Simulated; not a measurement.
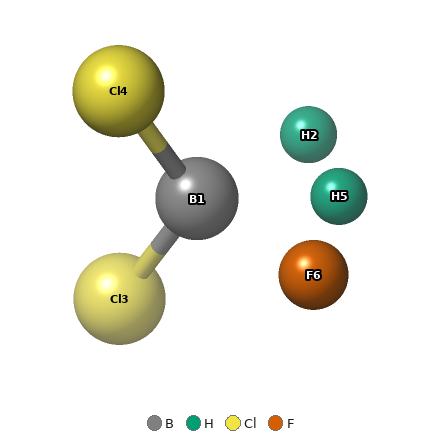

The system is the reacting system BCl₂FH₂ (fragments BCl₂H + FH where the first distance is long, BCl₂F + H₂ where the second is long); the picture shows the reference structure. Coordinates scanned: (1) distance B1–F6 (bond that forms); (2) distance H5–F6 (bond that breaks). Relaxed at each point: all other coordinates. The grid has 13 × 13 points. Points are written as (first, second). Energies: eV, counted from the lowest grid point. Energies and slopes of some neighbouring points disagree (a jump in structure or state, or too coarse a mesh). The reference is spin-restricted, so regions where a bond is pulled apart into radicals lie too high. These are results of an electronic-structure code, RKS SPW92 (LDA)/def2-SVP, not measurements.

Its coordinates:

```xyz
6

B    -0.2057   -0.2583   -0.1806
H     0.5710    1.0085   -0.4784
Cl    0.6120   -1.6353   -0.8529
Cl   -1.9097    0.0270   -0.3583
H     0.6201    0.7976    0.4811
F     0.3123    0.0605    1.3891
```

Range: distance B1–F6 (bond that forms) from 1.296 to 2.496 Å; distance H5–F6 (bond that breaks) from 0.819 to 2.319 Å.

Q: What landscape does the calculation give?

A: The lowest grid point is at (1.296 Å, 2.319 Å). It lies in a valley that leaves the map towards separated partners. Some other grid points that lie below all their computed neighbours, which need not make them true minima: (2.019 Å, 0.979 Å) (1.26 eV higher). The highest grid point, (2.496 Å, 2.319 Å), lies 4.80 eV above the lowest.

```
second ↓, first →  1.296  1.350  1.424  1.508  1.600  1.698  1.801  1.908  2.019  2.134  2.251  2.372  2.496
            2.319   0.00   0.02   0.23   0.58   1.02   1.56   2.14   2.71   3.26   3.75   4.15   4.51   4.80
            2.164   0.01   0.03   0.23   0.57   1.02   1.55   2.12   2.68   3.18   3.62   4.00   4.33   4.61
            2.013   0.04   0.06   0.24   0.58   1.03   1.55   2.11   2.60   3.06   3.47   3.82   4.13   4.38
            1.866   0.09   0.10   0.28   0.61   1.07   1.58   2.05   2.51   2.92   3.29   3.61   3.89   4.12
            1.723   0.18   0.19   0.35   0.68   1.13   1.57   1.99   2.39   2.76   3.09   3.37   3.61   3.81
            1.584   0.34   0.34   0.49   0.81   1.21   1.56   1.91   2.26   2.57   2.85   3.08   3.28   3.45
            1.450   0.60   0.59   0.73   1.04   1.27   1.54   1.83   2.10   2.35   2.57   2.75   2.90   3.04
            1.321   1.00   1.22   1.16   1.21   1.34   1.52   1.72   1.91   2.08   2.23   2.36   2.47   2.56
            1.199   1.85   1.62   1.44   1.38   1.40   1.48   1.58   1.69   1.78   1.87   1.94   2.00   2.06
            1.084   2.31   1.98   1.69   1.51   1.43   1.41   1.42   1.45   1.48   1.51   1.54   1.57   1.60
            0.979   2.66   2.24   1.85   1.58   1.41   1.32   1.28   1.26   1.26   1.27   1.28   1.30   1.32
            0.886   2.87   2.44   2.03   1.74   1.56   1.45   1.40   1.37   1.36   1.36   1.37   1.38   1.40
            0.819   3.39   2.96   2.55   2.25   2.06   1.94   1.88   1.84   1.82   1.82   1.82   1.83   1.85
```

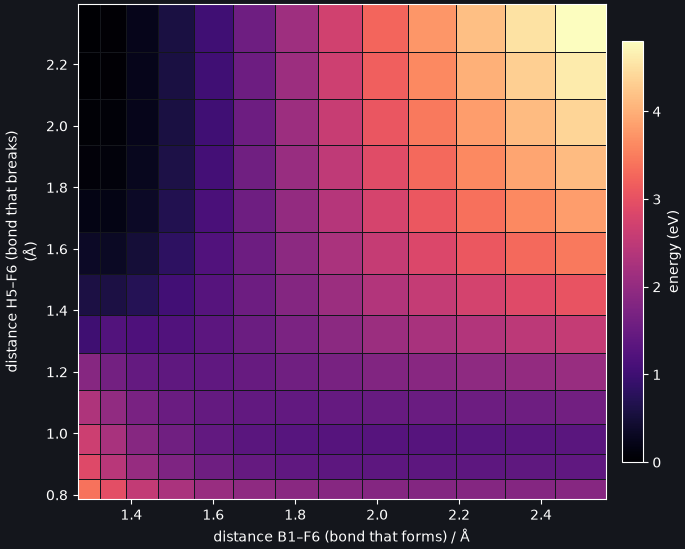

In the figure: one coloured cell a grid point.

Each point was launched as `dft run input.yaml --threads 1 --pin off --max-ram 2560MiB --backend cpu --events-out ev --progress --plain --runs-dir out`. The whole map (169 points run) took 18 min on 1 thread of Arm Neoverse V1 (shared host).
